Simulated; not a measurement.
# K4Ag: what a guessed cell relaxes into

The task: take a trial cell of K4Ag to zero force and stress.

Program: an electronic-structure code. Level of theory: DFT PBE, scalar-relativistic, plane waves, PAW. These are calculated values, not measurements.

2 further runs of the same task are left out: 1 that didn't finish, 1 set aside as unsound or not needed.

**1. The structure to begin with**

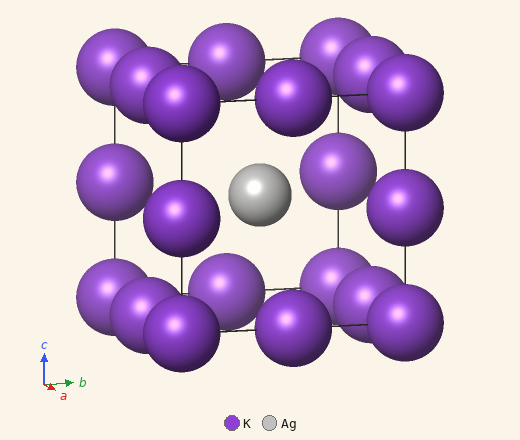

The starting structure, seen slightly off an axis (potassium purple, silver light grey). Atoms on the faces are drawn again on the opposite ones.

Coordinates:

```cif
data_structure
_symmetry_space_group_name_H-M 'Pm-3m'
_symmetry_Int_Tables_number 221
_cell_length_a 5.7753
_cell_length_b 5.7753
_cell_length_c 5.7753
_cell_angle_alpha 90.000
_cell_angle_beta 90.000
_cell_angle_gamma 90.000
_cell_volume 192.63
loop_
_atom_site_label
_atom_site_type_symbol
_atom_site_symmetry_multiplicity
_atom_site_Wyckoff_symbol
_atom_site_fract_x
_atom_site_fract_y
_atom_site_fract_z
_atom_site_occupancy
K1 K 3 d 0.50000 0.00000 0.00000 1
K2 K 1 a 0.00000 0.00000 0.00000 1
Ag1 Ag 1 b 0.50000 0.50000 0.50000 1
```

A structure generator made this guess: random cell by space group and Wyckoff sites (Pm-3m, No. 221). Its size is a rough estimate.

**2. Probe: one point on a coarse mesh**

The input, input.yaml:

```yaml
crystal:
  lattice:
    - [5.7753247, 0.0, 0.0]
    - [0.0, 5.7753247, 0.0]
    - [0.0, 0.0, 5.7753247]
  atoms:
    - { symbol: K, position: [0.5, 0.0, 0.0] }
    - { symbol: K, position: [0.0, 0.5, 0.0] }
    - { symbol: K, position: [0.0, 0.0, 0.5] }
    - { symbol: K, position: [0.0, 0.0, 0.0] }
    - { symbol: Ag, position: [0.5, 0.5, 0.5] }
basis:
  ecutwfc: 420
kpoints:
  mp_grid: { grid: [4, 4, 4] }
hamiltonian:
  xc: pbe
scf:
  occupations: { method: gaussian, width: 0.1 }
  lower_state_search: "off"
output:
  forces: true
  stress: true
  eigenvalues: true
```

On the command line:

```sh
$ dft run input.yaml --threads 1 --pin off --max-ram 2048MiB --backend cpu --events-out ev --progress --plain --runs-dir out
```

Standard output, cut to the lines that bear on the results:

```text
Warning: RAYON_NUM_THREADS=1 ignored (pool sized by the plan → 1); use --threads N
[...]
Pseudopotentials: kind: paw
Pseudopotential: K, paw, valence charge 9, recommended cutoff 420 eV (normal), K.paw
Pseudopotential: Ag, paw, valence charge 19, recommended cutoff 420 eV (normal), Ag.paw
Functional definition: PBE
[...]
Crystal: 5 atoms, lattice volume = 192.632 Å³
Basis set: ecut = 420 eV, 3791 PW (Γ), exchange–correlation on 80×80×80 points (8 copies of the dense FFT grid, shifted against one another)
Bands: 33, of which v1, the nominal top of the filled ones, is band 28 counted from 1 (27 counted from 0)
Symmetry: 48 space group operations
Space group: Pm-3m (ITA 221), of the structure as read, at distance tolerance 5.8e-5 Å
[...]
SCF converged after 7 iterations
Free energy (F): -13737.003826 eV
[...]
E sigma→0 (E₀):  -13736.988691 eV
Entropy (-TS):   -0.030269 eV (-6.054 meV/atom)
Fermi energy:    5.674346 eV
[...]
--- Forces (eV/Å), atoms counted from 1 ---
  atom   1  K      0.00000000    -0.00000000    -0.00000000
  atom   2  K      0.00000000    -0.00000000     0.00000000
  atom   3  K      0.00000000     0.00000000    -0.00000000
  atom   4  K     -0.00000000    -0.00000000    -0.00000000
  atom   5  Ag     0.00000000     0.00000000     0.00000000
[...]
--- Stress (GPa, compression-positive) ---
        5.482470       0.000000       0.000000
       -0.000000       5.482470       0.000000
        0.000000       0.000000       5.482470
  P = ⅓ Tr σ = 5.4825 GPa (54.825 kbar)
--- Band table (eV; the first three rows and the last of 10) ---
[...]
```

Wall time 4 s (1 thread of Arm Neoverse V2, shared host); peak memory 0.38 GiB.

From the probe: pressure 5.5 GPa, largest force 0.00 eV/Å, gap on this mesh none (metal). A cheap, loose relaxation comes first.

(Part 1 of 3 ends here.)
